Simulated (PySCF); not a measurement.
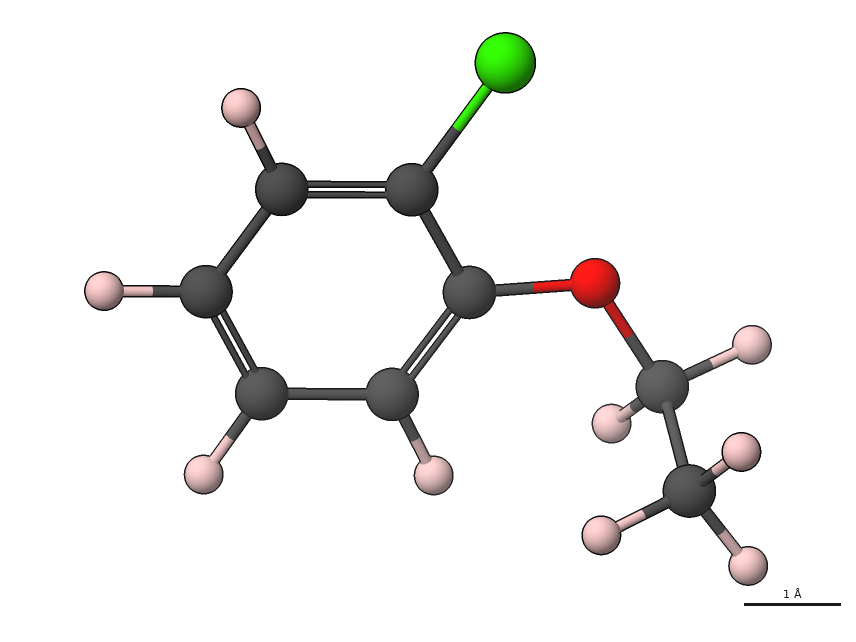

Rendered structure (ball-and-stick style). Colours: carbon dark grey, oxygen red, chlorine green, hydrogen pink.

The computed structure is the end point of a PBE0-D3(BJ)/def2-SVP optimisation. No frequency run is at hand to confirm it as a minimum.

What does the picture show?

The molecule is C₈H₉ClO. SMILES: `CCOc1ccccc1Cl`. Independent rings (smallest set): 1 of 6 members, 1 of them aromatic. Among its groups: ether, C–Cl bond. The point group is C1. Coordination: 2 C tetrahedral; 1 O bent; 6 C trigonal planar.

The parts below concern this one geometry. Atoms keep their numbers from picture to picture.

**NMR shielding**

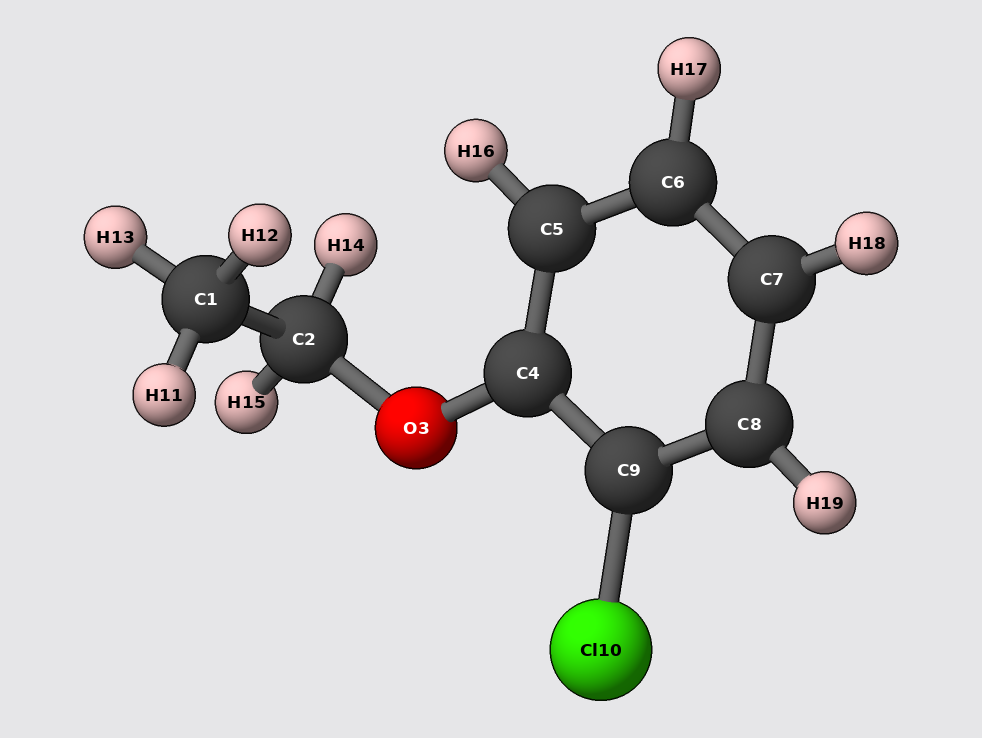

No frequency run is at hand to confirm it as a minimum. Properties computed with GIAO PBE0/pcSseg-1 NMR shielding, non-relativistic, IEF-PCM cyclohexane (PySCF 2.14.0). Principal shieldings σ11 ≤ σ22 ≤ σ33, span Ω = σ33 − σ11, skew κ = 3(σiso − σ22)/Ω.

Give the shielding tensors of the Cl atoms.

```csv
atom,σ11,σ22,σ33,σiso,Ω,κ
Cl10,583.4,737.5,976.2,765.7,392.8,0.22
```

Shieldings and span in ppm.

**Dipole moment**

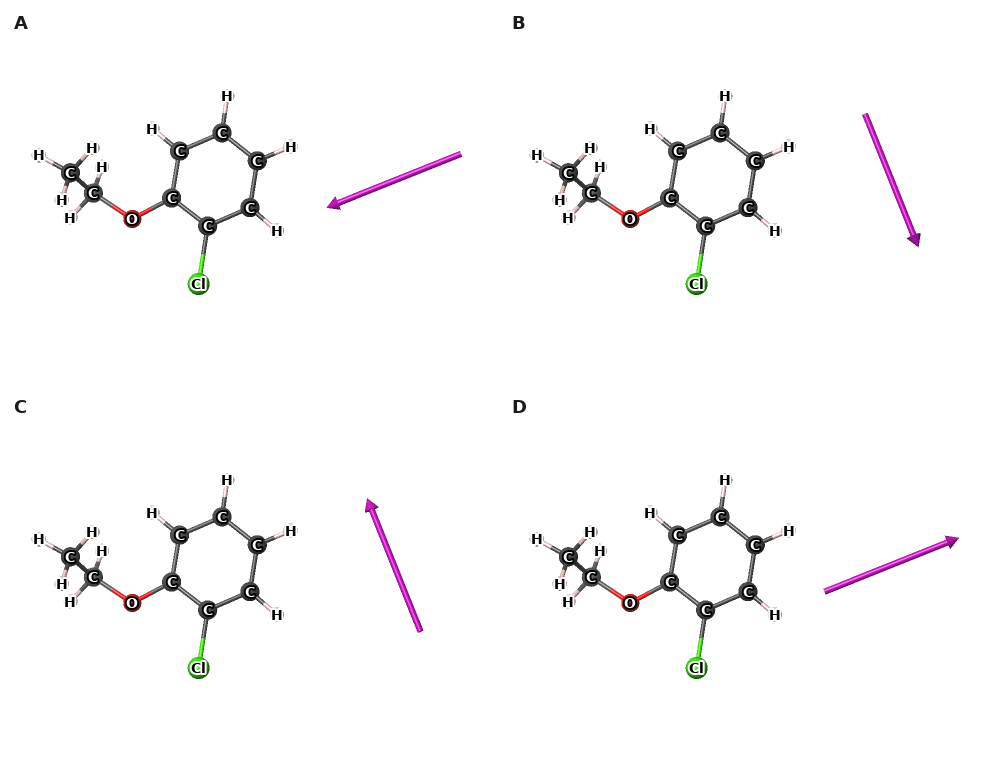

The same molecule four times, each with an arrow. No frequency run is at hand to confirm it as a minimum. Properties computed with PBE0/pcSseg-1 in water (IEF-PCM) (PySCF 2.14.0).

Which arrow points along the dipole moment, from the negative to the positive end?

C. The dipole moment is 3.89 D.

**Ring current**

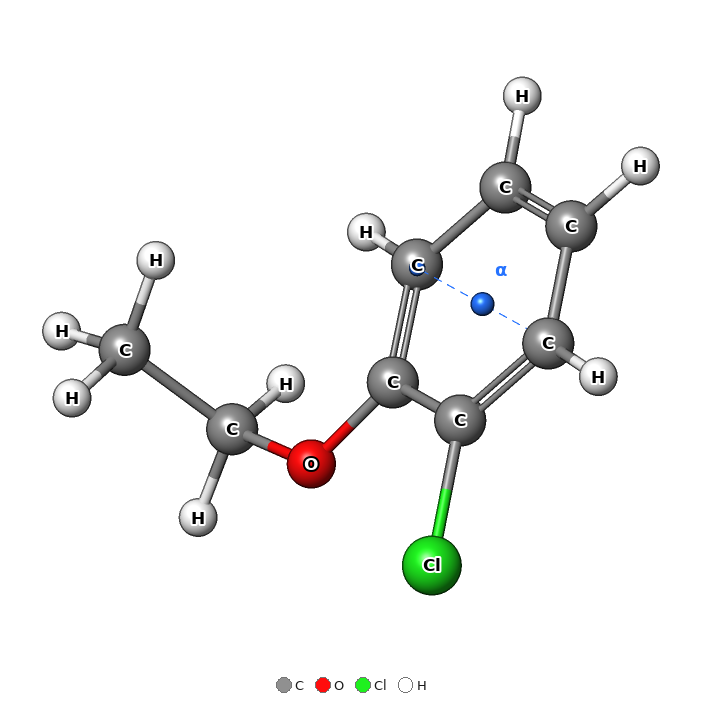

The small points mark where nucleus-independent chemical shifts (NICS) were computed: at the centre of each lettered ring and 1 Å above and below it. No frequency run is at hand to confirm it as a minimum. Method: GIAO PBE0/pcSseg-1 NMR shielding, non-relativistic, IEF-PCM water (PySCF 2.14.0).

Give NICS(0), NICS(1) and the out-of-plane component NICS(1)zz for each ring (means of the two sides).

| ring | members | NICS(0) | NICS(1) | NICS(1)zz |
| --- | --- | --- | --- | --- |
| α | C6 | −9.6 | −10.9 | −25.6 |

Values in ppm.

What do the values say about the ring currents?

Ring α: diatropic, as in an aromatic ring. NICS is one index among several.

**Quadrupole coupling**

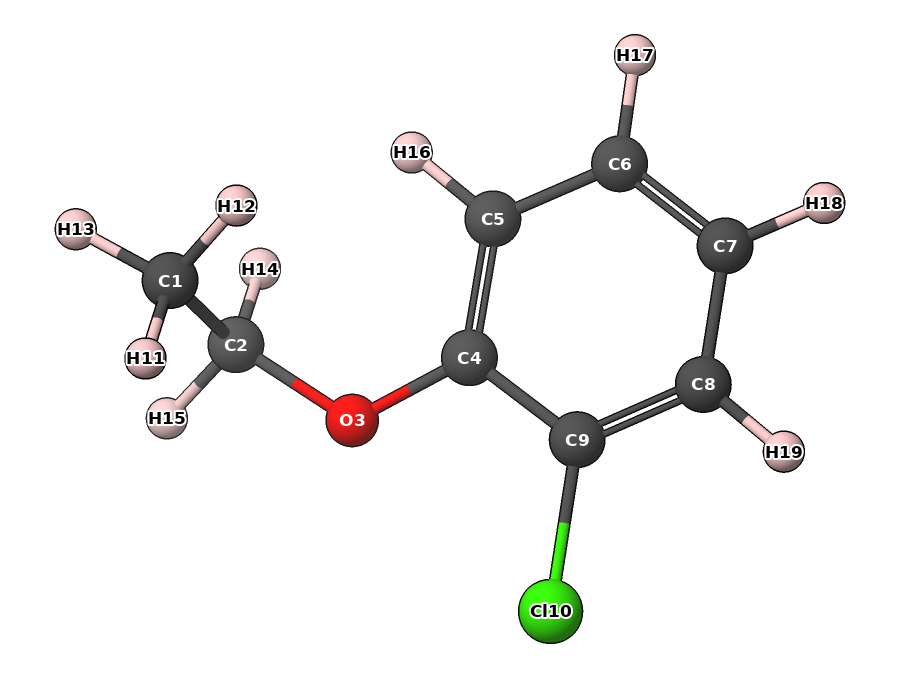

No frequency run is at hand to confirm it as a minimum. Electric field gradients from the ground-state density, PBE0/pcSseg-1 in cyclohexane (IEF-PCM) (PySCF 2.14.0), non-relativistic apart from any core potentials.

Give the largest field-gradient component, the quadrupole coupling constant and the asymmetry for 17O at O3 (Q = −25.6 mb), 35Cl at Cl10 (Q = −81.7 mb), 2H at H11 (Q = 2.86 mb), 2H at H12 (Q = 2.86 mb), 2H at H13 (Q = 2.86 mb), 2H at H14 (Q = 2.86 mb).

```
atom  V_zz (a.u.)  e²qQ/h (MHz)     η
  O3        1.918        −11.54  0.58
Cl10        3.956         −75.9  0.11
 H11        0.291         0.196  0.02
 H12        0.290         0.195  0.03
 H13        0.291         0.196  0.03
 H14        0.271         0.182  0.08
```

Wall times with 19 atoms in the input: PBE0/pcSseg-1 NMR shielding (2 runs), 2.4 to 3 min each; PBE0-D3(BJ)/def2-SVP geometry optimisation, 7.6 min. They ran on one thread (processor not recorded). Each time covers all that its run computed.
